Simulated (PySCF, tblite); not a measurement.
# C6H5N: changes of charge, electronic excitations, EPR parameters, part 3 of 3

tblite 0.8.0 and PySCF 2.14.0. Atoms count from 0. Earlier steps stand in the parts before.

## 19. Single point (C6H5N− (doublet), C[C]=C=CC=C=[N-]): PBE0-D3(BJ)/ma-def2-SVP

Geometry: PBE0-D3(BJ)/def2-SVP.

What the job is given:

```
{"job": {"kind": "sp", "xc": "PBE0", "basis": "ma-def2-SVP", "d3": "d3bj", "grid": 2}, "charge": -1, "multiplicity": 2}
C     -2.827252     0.566195    -0.244002
C     -1.373005     0.566012    -0.185872
C     -0.170697     0.274148    -0.258619
C      1.190891     0.012902    -0.323744
C      1.957019    -0.611648     0.697561
C      3.325778    -0.859049     0.615899
N      4.483834    -1.075341     0.561879
H     -3.293378     1.059208     0.631326
H     -3.271787    -0.451223    -0.300751
H     -3.193023     1.114764    -1.131359
H      1.715952     0.314125    -1.238605
H      1.455733    -0.922611     1.619458
```

The program printed:

```text
final grid: 105104 points
cycle   1  E = -285.7408746077  dE =  1.501e-02  |g| = 2.620e-01  |ddm| = 2.137e+01
cycle   2  E = -285.6308631243  dE =  1.100e-01  |g| = 5.289e-01  |ddm| = 2.111e+01
cycle   3  E = -285.7794280582  dE = -1.486e-01  |g| = 1.106e-01  |ddm| = 2.646e+00
cycle   4  E = -285.7852183013  dE = -5.790e-03  |g| = 1.643e-02  |ddm| = 3.646e-01
cycle   5  E = -285.7853314586  dE = -1.132e-04  |g| = 1.179e-02  |ddm| = 6.118e-01
cycle   6  E = -285.7854079971  dE = -7.654e-05  |g| = 4.766e-03  |ddm| = 3.138e-01
cycle   7  E = -285.7854259629  dE = -1.797e-05  |g| = 1.793e-03  |ddm| = 1.940e-01
cycle   8  E = -285.7854345857  dE = -8.623e-06  |g| = 7.397e-04  |ddm| = 2.167e-01
cycle   9  E = -285.7854358114  dE = -1.226e-06  |g| = 4.531e-04  |ddm| = 1.810e-02
cycle  10  E = -285.7854361421  dE = -3.307e-07  |g| = 2.033e-04  |ddm| = 1.944e-02
cycle  11  E = -285.7854362486  dE = -1.066e-07  |g| = 9.667e-05  |ddm| = 2.238e-02
cycle  12  E = -285.7854362629  dE = -1.426e-08  |g| = 4.637e-05  |ddm| = 7.431e-03
cycle  13  E = -285.7854362653  dE = -2.436e-09  |g| = 2.004e-05  |ddm| = 1.209e-03
converged SCF energy = -285.7854362653
```

Wall time 21 s (1 thread of Arm Neoverse N1, shared host); peak memory 0.6 GiB.

## 20. Single point (C₆H₅N− (doublet), C[C]=C=CC=C=[N-]): PBE0-D3(BJ)/ma-def2-SVP in dichloromethane

Geometry: PBE0-D3(BJ)/def2-SVP.

The job, as its differences from that of step 19:

```diff
@@ -1,2 +1,2 @@
-{"job": {"kind": "sp", "xc": "PBE0", "basis": "ma-def2-SVP", "d3": "d3bj", "grid": 2}, "charge": -1, "multiplicity": 2}
+{"job": {"kind": "sp", "xc": "PBE0", "basis": "ma-def2-SVP", "d3": "d3bj", "grid": 2, "solvent": "dichloromethane"}, "charge": -1, "multiplicity": 2}
 C     -2.827252     0.566195    -0.244002
```

The program printed:

```text
final grid: 105104 points
cycle   1  E = -285.8617264613  dE = -2.210e-03  |g| = 4.334e-02  |ddm| = 2.284e+00
cycle   2  E = -285.8596342802  dE =  2.092e-03  |g| = 7.968e-02  |ddm| = 2.169e-01
cycle   3  E = -285.8627202410  dE = -3.086e-03  |g| = 7.646e-03  |ddm| = 2.038e-01
cycle   4  E = -285.8627589477  dE = -3.871e-05  |g| = 2.581e-03  |ddm| = 5.189e-02
cycle   5  E = -285.8627680927  dE = -9.145e-06  |g| = 2.270e-03  |ddm| = 3.422e-02
cycle   6  E = -285.8627727165  dE = -4.624e-06  |g| = 9.598e-04  |ddm| = 1.461e-02
cycle   7  E = -285.8627740778  dE = -1.361e-06  |g| = 5.362e-04  |ddm| = 6.011e-03
cycle   8  E = -285.8627743985  dE = -3.207e-07  |g| = 1.507e-04  |ddm| = 2.746e-03
cycle   9  E = -285.8627744517  dE = -5.328e-08  |g| = 7.081e-05  |ddm| = 1.958e-03
cycle  10  E = -285.8627744678  dE = -1.610e-08  |g| = 4.874e-05  |ddm| = 6.231e-04
cycle  11  E = -285.8627744715  dE = -3.704e-09  |g| = 3.089e-05  |ddm| = 2.751e-04
converged SCF energy = -285.8627744715
```

Wall time 20 s (1 thread of Arm Neoverse N1, shared host); peak memory 0.66 GiB.

## 21. Changes of charge: PBE0-D3(BJ)/ma-def2-SVP

This step combines the energies above: geometries from PBE0-D3(BJ)/def2-SVP, zero-point and thermal terms from GFN2-xTB.

What the job is given:

```
{"job": {"kind": "rx", "dirs": [1, -1], "geom": {"xc": "PBE0", "basis": "def2-SVP", "d3": "d3bj", "grid": 1}, "level": {"xc": "PBE0", "basis": "ma-def2-SVP", "d3": "d3bj", "solvents": ["dichloromethane"]}}, "charge": 0, "multiplicity": 1}
C     -2.830556     0.565759    -0.256654
C     -1.395834     0.357198    -0.261926
C     -0.192733     0.178012    -0.258471
C      1.207884    -0.012840    -0.291486
C      1.914508    -0.609303     0.694670
C      3.324437    -0.782037     0.621227
N      4.474806    -0.932214     0.579239
H     -3.145011     1.107035     0.649672
H     -3.365767    -0.396975    -0.273511
H     -3.151919     1.149681    -1.132647
H      1.739879     0.350814    -1.178377
H      1.416066    -0.983726     1.593196
```

Output (the driver's rows laid out field by field):

```text
ionisation and electron attachment, PBE0-D3(BJ)/ma-def2-SVP // PBE0-D3(BJ)/def2-SVP

row 1
  change                  oxidation
  charge                  1
  multiplicity            2
  vertical_ev             9.2536
  vertical_s2             0.776
  formula                 C6H5N
  smiles                  C[C]=[C+]/C=C/C#N
  kept                    yes
  pieces                  1
  point_group             C1
  adiabatic_electronic_ev 9.1163
  adiabatic_ev            9.0175
  free_energy_ev          8.9906
  s2                      0.78
  bonds_moved             3 4 1.352 1.396; 2 3 1.414 1.374; 0 1 1.45 1.425; 1 2 1.216 1.24
  spin_on                 4 C 0.369; 1 C 0.313; 6 N 0.299; 5 C -0.124
  charge_moved            1 C 0.215; 6 N 0.192; 4 C 0.156; 2 C 0.097
  vertical_back_ev        8.9778
  relaxation_parent_ev    0.1385
  relaxation_ion_ev       0.1373
  reorganisation_ev       0.2758
  solution                solvent dichloromethane, absolute_potential_v 6.9937, solvation_parent_kj -26.52, solvation_ion_kj -219.19

row 2
  change                  reduction
  charge                  -1
  multiplicity            2
  vertical_ev             0.4868
  vertical_s2             0.759
  formula                 C6H5N
  smiles                  C[C]=C=CC=C=[N-]
  kept                    yes
  pieces                  1
  point_group             C1
  adiabatic_electronic_ev 0.686
  adiabatic_ev            0.771
  free_energy_ev          0.8017
  s2                      0.762
  bonds_moved             3 4 1.352 1.421; 4 5 1.422 1.393; 2 3 1.414 1.388; 1 2 1.216 1.239
  spin_on                 3 C 0.327; 1 C 0.311; 4 C 0.255; 6 N 0.199
  charge_moved            1 C -0.218; 6 N -0.212; 3 C -0.171; 4 C -0.169
  vertical_back_ev        0.9561
  relaxation_parent_ev    0.2701
  relaxation_ion_ev       0.1992
  reorganisation_ev       0.4693
  solution                solvent dichloromethane, absolute_potential_v 2.6313, solvation_parent_kj -26.52, solvation_ion_kj -203.05
```

Wall time 5.2 min (1 thread of Arm Neoverse N1, shared host); peak memory 0.66 GiB.

Energy taken up on oxidation, or given off on reduction (eV; adiabatic with zero-point energy):

| change | product | vertical | adiabatic | free energy | reorganisation | ⟨S²⟩ |
| --- | --- | --- | --- | --- | --- | --- |
| oxidation (multiplicity 2) | C[C]=[C+]/C=C/C#N | 9.25 | 9.02 | 8.99 | 0.28 | 0.78 |
| reduction (multiplicity 2) | C[C]=C=CC=C=[N-] | 0.49 | 0.77 | 0.80 | 0.47 | 0.76 |

On oxidation to multiplicity 2 charge changes most on C1 (+0.21 e), N6 (+0.19 e), C4 (+0.16 e); the spin sits on C4 (0.37), C1 (0.31), N6 (0.30); the bond C3–C4 goes from 1.352 to 1.396 Å; the absolute potential is 6.99 V in dichloromethane.

On reduction to multiplicity 2 charge changes most on C1 (-0.22 e), N6 (-0.21 e), C3 (-0.17 e); the spin sits on C3 (0.33), C1 (0.31), C4 (0.26); the bond C3–C4 goes from 1.352 to 1.421 Å; the absolute potential is 2.63 V in dichloromethane.

## 22. Electronic excitations: TDDFT B3LYP/def2-SVPD

The job, as its differences from that of step 21:

```diff
@@ -1,2 +1,2 @@
-{"job": {"kind": "rx", "dirs": [1, -1], "geom": {"xc": "PBE0", "basis": "def2-SVP", "d3": "d3bj", "grid": 1}, "level": {"xc": "PBE0", "basis": "ma-def2-SVP", "d3": "d3bj", "solvents": ["dichloromethane"]}}, "charge": 0, "multiplicity": 1}
+{"job": {"kind": "uv", "xc": "B3LYP", "basis": "def2-SVPD", "nstates": 6, "ntriplets": 0}, "charge": 0, "multiplicity": 1}
 C     -2.830556     0.565759    -0.256654
```

Level: TDDFT B3LYP/def2-SVPD, vertical, gas phase, core orbitals frozen in the response.

The program printed:

```text
coarse grid: 10680 points
cycle   1  E = -285.9973663424  dE =  8.534e-01  |g| = 4.638e-01  |ddm| = 1.433e+01
cycle   2  E = -285.8281380630  dE =  1.692e-01  |g| = 9.769e-01  |ddm| = 3.272e+00
cycle   3  E = -286.0470726433  dE = -2.189e-01  |g| = 1.703e-01  |ddm| = 1.423e+00
cycle   4  E = -286.0539036213  dE = -6.831e-03  |g| = 4.635e-02  |ddm| = 4.501e-01
cycle   5  E = -286.0541766235  dE = -2.730e-04  |g| = 3.384e-02  |ddm| = 1.212e-01
cycle   6  E = -286.0544572676  dE = -2.806e-04  |g| = 5.824e-03  |ddm| = 6.899e-02
cycle   7  E = -286.0544663100  dE = -9.042e-06  |g| = 1.324e-03  |ddm| = 2.722e-02
final grid: 105104 points
cycle   8  E = -286.1101740340  dE = -2.490e-05  |g| = 3.810e-03  |ddm| = 2.794e-01
cycle   9  E = -286.1101693730  dE =  4.661e-06  |g| = 5.500e-03  |ddm| = 1.933e-02
cycle  10  E = -286.1101775339  dE = -8.161e-06  |g| = 1.684e-03  |ddm| = 1.110e-02
cycle  11  E = -286.1101782800  dE = -7.462e-07  |g| = 2.669e-04  |ddm| = 2.611e-03
cycle  12  E = -286.1101782943  dE = -1.426e-08  |g| = 1.445e-04  |ddm| = 6.733e-04
cycle  13  E = -286.1101782990  dE = -4.681e-09  |g| = 4.783e-05  |ddm| = 2.398e-04
cycle  14  E = -286.1101782994  dE = -4.089e-10  |g| = 2.426e-05  |ddm| = 1.276e-04
converged SCF energy = -286.1101782994

Static polarisability (au): isotropic 89.449, principal 48.462 57.640 162.244

Singlet excitations
state   eV       nm        f      main configurations
  1   4.3577    284.5   0.00004   H-1->L 0.99
  2   4.7518    260.9   0.58363   H->L 0.92
  3   5.7552    215.4   0.00001   H-3->L 0.97
  4   6.0127    206.2   0.00005   H->L+1 0.70, H->L+2 0.23
  5   6.3025    196.7   0.08405   H-2->L 0.85
  6   6.3167    196.3   0.00029   H->L+3 0.63, H->L+2 0.19, H->L+1 0.14
```

Wall time 30 s (1 thread of Arm Neoverse N1, shared host); peak memory 0.84 GiB.

Frontier orbitals and where they lie:

| orbital | eV | atoms |
| --- | --- | --- |
| HOMO−3 | -9.40 | N6 49 %, C5 38 %, C4 7 % |
| HOMO−2 | -9.32 | C2 22 %, N6 21 %, C3 16 % |
| HOMO−1 | -7.97 | C2 38 %, C1 38 %, C0 8 % |
| HOMO | -7.17 | C1 22 %, C4 19 %, C2 19 % |
| LUMO | -2.37 | C3 25 %, C4 22 %, C1 13 % |
| LUMO+1 | -0.05 | C1 17 %, C0 16 %, C2 14 % |
| LUMO+2 | 0.26 | C0 25 %, C1 18 %, H9 16 % |

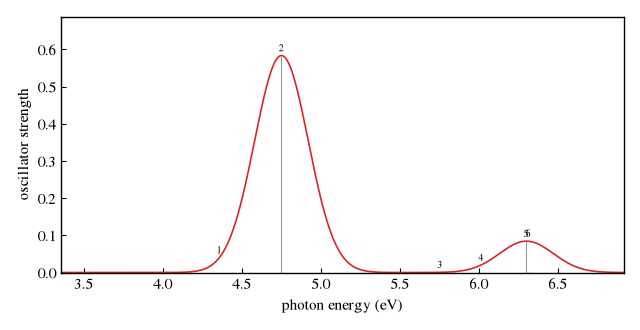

Absorption spectrum from the 6 singlet states computed; above the last one it falls off for lack of states. Lines are broadened to a width of 0.40 eV (Gaussian).

Further results of this job:

| property | computed |
| --- | --- |
| dipole moment (D) | 5.67 |
| polarisability (Å³) | 13.25 |
| HOMO–LUMO gap (eV) | 4.79 |
| −ε(HOMO) (eV) | 7.17 |

## 23. EPR parameters (C₆H₅N+ (doublet), C[C]=[C+]/C=C/C#N): UKS B3LYP, pcH-1 on C H N

What the job is given:

```
{"job": {"kind": "epr", "basis": "pcH-1"}, "charge": 1, "multiplicity": 2}
C     -2.808290     0.564444    -0.252913
C     -1.397052     0.365857    -0.271413
C     -0.170343     0.184730    -0.277225
C      1.191380     0.011472    -0.336130
C      1.903216    -0.605071     0.694490
C      3.289886    -0.780763     0.619645
N      4.447564    -0.924124     0.562472
H     -3.103079     1.067294     0.687042
H     -3.308563    -0.423890    -0.236047
H     -3.158190     1.140006    -1.122615
H      1.728033     0.370259    -1.224866
H      1.390227    -0.968583     1.593284
```

With the program's defaults for keys left out, this is: UKS B3LYP, pcH-1 on C H N, non-relativistic, mean-field spin-orbit, GIAO.

The program printed:

```text
UKS, coarse grid
  cycle   1  E = -285.93391088  |g| = 3.27e-01
  cycle   2  E = -285.64168068  |g| = 8.30e-01
  cycle   3  E = -285.99261591  |g| = 7.10e-02
  cycle   4  E = -285.99357007  |g| = 5.57e-02
  cycle   5  E = -285.99498465  |g| = 1.90e-02
  cycle   6  E = -285.99518637  |g| = 7.01e-03
  cycle   7  E = -285.99523647  |g| = 4.59e-03
  cycle   8  E = -285.99525874  |g| = 2.44e-03
  cycle   9  E = -285.99526973  |g| = 8.92e-04
  cycle  10  E = -285.99527026  |g| = 5.26e-04
UKS, final grid
  cycle   1  E = -285.99524902  |g| = 7.27e-04
  cycle   2  E = -285.99524847  |g| = 1.27e-03
  cycle   3  E = -285.99524936  |g| = 3.44e-04
  cycle   4  E = -285.99524941  |g| = 8.17e-05
  cycle   5  E = -285.99524943  |g| = 9.61e-05
  cycle   6  E = -285.99524944  |g| = 2.08e-05
E = -285.99524944 Eh   <S^2> = 0.7704 (exact 0.7500)
g shifts (ppm)      1          2          3
  rmc          -163       -163       -163
  gc             -2         31         39
  oz_so          52       1380       4127
  total        -114       1247       4002
hyperfine (MHz)  atom isotope    a_iso     a_fc   dipolar eigenvalues
    0   13C     -12.67     -12.67     -3.06     -1.69      4.74
    1   13C      17.83      17.83    -27.79    -27.53     55.32
    2   13C      -8.73      -8.73    -17.79     -8.56     26.35
    3   13C     -12.83     -12.83     -4.80     -2.39      7.19
    4   13C      30.30      30.30    -31.01    -30.70     61.71
    5   13C     -32.76     -32.76    -10.11     -2.97     13.09
    6   14N       5.90       5.90    -13.95    -10.70     24.65
    7    1H      62.99      62.99     -3.43     -1.43      4.86
    8    1H      80.10      80.10     -3.64     -1.47      5.10
    9    1H       1.25       1.25     -1.91     -1.69      3.60
   10    1H      -4.71      -4.71     -2.98     -2.35      5.32
   11    1H     -27.44     -27.44    -12.08     -2.84     14.92
```

Wall time 70 s (1 thread of Arm Neoverse N1, shared host); peak memory 0.75 GiB.

Principal g values 2.00221, 2.00357, 2.00632; g(iso) = 2.00403, against 2.00232 for a free electron.

Mean a(iso) over the nuclei that a row names, and the largest dipolar term of the row (other rows stand at the frozen geometry):

| nuclei | isotope | a(iso) (MHz) | a(iso) (G, at g = 2.0023) | largest dipolar term (MHz) |
| --- | --- | --- | --- | --- |
| H7, H8, H9 | 1H | 48.1 | 17.2 | 5.1 |
| C5 | 13C | -32.8 | -11.7 | 13.1 |
| C4 | 13C | 30.3 | 10.8 | 61.7 |
| H11 | 1H | -27.4 | -9.8 | 14.9 |
| C1 | 13C | 17.8 | 6.4 | 55.3 |
| C3 | 13C | -12.8 | -4.6 | 7.2 |
| C0 | 13C | -12.7 | -4.5 | 4.7 |
| C2 | 13C | -8.7 | -3.1 | 26.3 |
| N6 | 14N | 5.9 | 2.1 | 24.7 |
| H10 | 1H | -4.7 | -1.7 | 5.3 |

Mulliken spin populations:

| atom | value (e) |
| --- | --- |
| C0 | -0.01 |
| C1 | 0.32 |
| C2 | 0.09 |
| C3 | 0.03 |
| C4 | 0.38 |
| C5 | -0.12 |
| N6 | 0.29 |
| H7 | 0.02 |
| H8 | 0.03 |
| H9 | 0.00 |
| H10 | 0.00 |
| H11 | -0.02 |

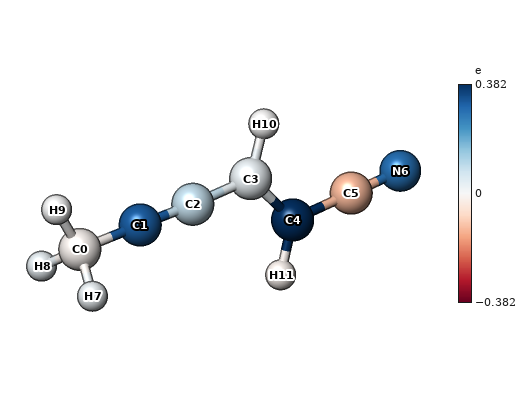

Mulliken spin populations, as colours on the atoms.

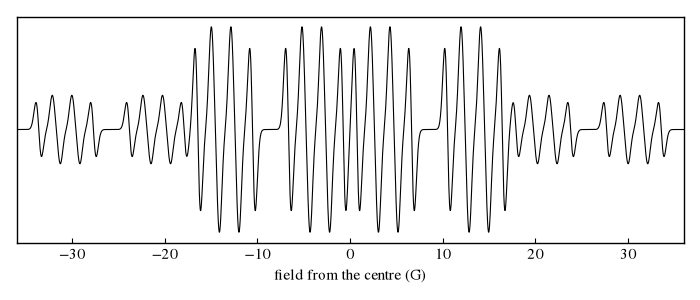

First-order isotropic spectrum (first derivative, main isotopes with spin only, couplings over 0.8 MHz, Gaussian width 0.3 G; couplings of the frozen geometry, rotation of groups not averaged beyond the rows shown).

## 24. EPR parameters (C6H5N− (doublet), C[C]=C=CC=C=[N-]): UKS B3LYP, pcH-1 on C H N

What the job is given:

```
{"job": {"kind": "epr", "basis": "pcH-1"}, "charge": -1, "multiplicity": 2}
C     -2.827252     0.566195    -0.244002
C     -1.373005     0.566012    -0.185872
C     -0.170697     0.274148    -0.258619
C      1.190891     0.012902    -0.323744
C      1.957019    -0.611648     0.697561
C      3.325778    -0.859049     0.615899
N      4.483834    -1.075341     0.561879
H     -3.293378     1.059208     0.631326
H     -3.271787    -0.451223    -0.300751
H     -3.193023     1.114764    -1.131359
H      1.715952     0.314125    -1.238605
H      1.455733    -0.922611     1.619458
```

With the program's defaults for keys left out, this is: UKS B3LYP, pcH-1 on C H N, non-relativistic, mean-field spin-orbit, GIAO.

The program printed:

```text
UKS, coarse grid
  cycle   1  E = -286.25026855  |g| = 4.09e-01
  cycle   2  E = -286.15767081  |g| = 6.33e-01
  cycle   3  E = -286.32936090  |g| = 1.98e-01
  cycle   4  E = -286.34716234  |g| = 3.88e-02
  cycle   5  E = -286.34747067  |g| = 3.08e-02
  cycle   6  E = -286.34793710  |g| = 7.59e-03
  cycle   7  E = -286.34797062  |g| = 2.95e-03
  cycle   8  E = -286.34798179  |g| = 1.14e-03
  cycle   9  E = -286.34798428  |g| = 8.23e-04
UKS, final grid
  cycle   1  E = -286.34797531  |g| = 1.21e-03
  cycle   2  E = -286.34797424  |g| = 1.91e-03
  cycle   3  E = -286.34797620  |g| = 1.43e-04
  cycle   4  E = -286.34797622  |g| = 1.43e-04
  cycle   5  E = -286.34797625  |g| = 1.07e-04
  cycle   6  E = -286.34797626  |g| = 1.17e-05
E = -286.34797626 Eh   <S^2> = 0.7590 (exact 0.7500)
g shifts (ppm)      1          2          3
  rmc          -160       -160       -160
  gc             35         -4         36
  oz_so         -90         23        934
  total        -215       -141        810
hyperfine (MHz)  atom isotope    a_iso     a_fc   dipolar eigenvalues
    0   13C      -4.03      -4.03     -1.33     -0.41      1.74
    1   13C      43.59      43.59    -27.01    -21.31     48.32
    2   13C     -29.23     -29.23     -5.02     -4.16      9.18
    3   13C      20.15      20.15    -29.68    -28.71     58.40
    4   13C      12.33      12.33    -25.40    -24.00     49.40
    5   13C     -24.20     -24.20     -4.88     -0.52      5.39
    6   14N       5.52       5.52     -9.77     -8.20     17.97
    7    1H      29.88      29.88     -2.20     -1.61      3.81
    8    1H      51.73      51.73     -1.67     -1.60      3.27
    9    1H       3.87       3.87     -2.20     -1.50      3.70
   10    1H     -25.18     -25.18    -12.80     -1.50     14.30
   11    1H     -20.83     -20.83    -11.02     -1.43     12.45
```

Run time: 69 s. Hardware: 1 thread of Arm Neoverse N1, shared host; peak memory 0.77 GiB.

Principal g values 2.00210, 2.00218, 2.00313; g(iso) = 2.00247, against 2.00232 for a free electron.

Mean a(iso) over the nuclei that a row names, and the largest dipolar term of the row (other rows stand at the frozen geometry):

| nuclei | isotope | a(iso) (MHz) | a(iso) (G, at g = 2.0023) | largest dipolar term (MHz) |
| --- | --- | --- | --- | --- |
| C1 | 13C | 43.6 | 15.6 | 48.3 |
| C2 | 13C | -29.2 | -10.4 | 9.2 |
| H7, H8, H9 | 1H | 28.5 | 10.2 | 3.8 |
| H10 | 1H | -25.2 | -9.0 | 14.3 |
| C5 | 13C | -24.2 | -8.6 | 5.4 |
| H11 | 1H | -20.8 | -7.4 | 12.4 |
| C3 | 13C | 20.1 | 7.2 | 58.4 |
| C4 | 13C | 12.3 | 4.4 | 49.4 |
| N6 | 14N | 5.5 | 2.0 | 18.0 |
| C0 | 13C | -4.0 | -1.4 | 1.7 |

Mulliken spin populations:

| atom | value (e) |
| --- | --- |
| C0 | -0.03 |
| C1 | 0.32 |
| C2 | -0.08 |
| C3 | 0.33 |
| C4 | 0.28 |
| C5 | -0.04 |
| N6 | 0.20 |
| H7 | 0.01 |
| H8 | 0.04 |
| H9 | 0.00 |
| H10 | -0.02 |
| H11 | -0.02 |

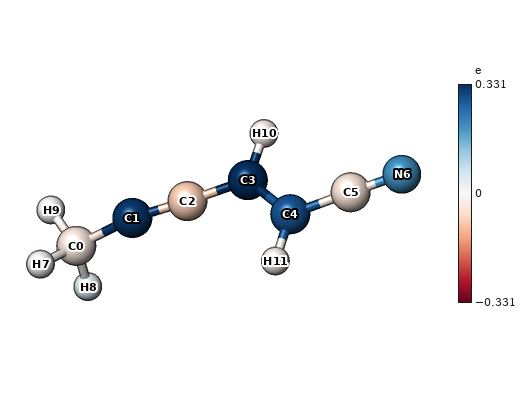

Mulliken spin populations, as colours on the atoms.

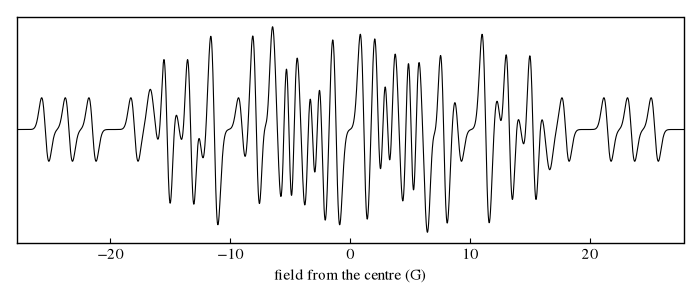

First-order isotropic spectrum (first derivative, main isotopes with spin only, couplings over 0.8 MHz, Gaussian width 0.3 G; couplings of the frozen geometry, rotation of groups not averaged beyond the rows shown).

## 25. Spectra of the species

What the job is given:

```
{"job": {"kind": "rx", "dirs": [1, -1], "geom": {"xc": "PBE0", "basis": "def2-SVP", "d3": "d3bj", "grid": 1}, "level": {"xc": "PBE0", "basis": "ma-def2-SVP", "d3": "d3bj", "solvents": ["dichloromethane"]}, "spectra": true}, "charge": 0, "multiplicity": 1}
C     -2.830556     0.565759    -0.256654
C     -1.395834     0.357198    -0.261926
C     -0.192733     0.178012    -0.258471
C      1.207884    -0.012840    -0.291486
C      1.914508    -0.609303     0.694670
C      3.324437    -0.782037     0.621227
N      4.474806    -0.932214     0.579239
H     -3.145011     1.107035     0.649672
H     -3.365767    -0.396975    -0.273511
H     -3.151919     1.149681    -1.132647
H      1.739879     0.350814    -1.178377
H      1.416066    -0.983726     1.593196
```

The program printed:

```text
uv CC#C/C=C/C#N +0: TDDFT B3LYP/def2-SVPD, vertical, gas phase, core orbitals frozen in the response
epr C[C]=[C+]/C=C/C#N +1: UKS B3LYP, pcH-1 on C H N, non-relativistic, mean-field spin-orbit, GIAO
epr C[C]=C=CC=C=[N-] -1: UKS B3LYP, pcH-1 on C H N, non-relativistic, mean-field spin-orbit, GIAO
```

Wall time 2.8 min (1 thread of Arm Neoverse N1, shared host); peak memory 0.77 GiB.

This step only lists the spectra that were run on the species above.

## 26. Summary of results

This closing draws on all 3 parts.

| quantity | value |
| --- | --- |
| strongest single infrared mode (GFN2-xTB) | 2342 cm⁻¹, 476 km/mol |
| zero-point energy (GFN2-xTB) | 53.9 kcal/mol |
| point group | C1 |
| rotational constants (main isotopes) | 33.35, 0.84, 0.83 GHz |
| ionisation energy (PBE0-D3(BJ)/ma-def2-SVP) | vertical 9.25 eV, adiabatic 9.02 eV |
| electron affinity (PBE0-D3(BJ)/ma-def2-SVP) | vertical 0.49 eV, adiabatic 0.77 eV |
| lowest singlet (B3LYP/def2-SVPD) | 4.36 eV (285 nm), f = 0.000 |
| brightest single state of those computed | state 2, 4.75 eV, f = 0.584 |

In words: All 30 modes are real, so the xTB geometry is a minimum. The strongest single mode, at 2342 cm⁻¹, is spread over several atoms, C1, C2, C5, N6 among them. GFN2-xTB is a fitted tight-binding method: band positions and strengths are rough. Its intensities can rank the bands wrongly. Over 2 steps the energy fell by 0.053 eV; of the close pairs, C4–C5 changed most, 1.403 to 1.422 Å (PBE0/def2-SVP). At PBE0-D3(BJ)/ma-def2-SVP, relaxation with the zero-point term after oxidation moves the energy taken up from 9.25 eV (vertical) to 9.02 eV (adiabatic, with zero-point energy). At PBE0-D3(BJ)/ma-def2-SVP, relaxation with the zero-point term after reduction moves the energy given off from 0.49 eV (vertical) to 0.77 eV (adiabatic, with zero-point energy). The first singlet state (HOMO−1→LUMO 0.99) lies at 4.36 eV and is dark; of the 6 states computed, the strongest absorption comes from state 2 at 4.75 eV.
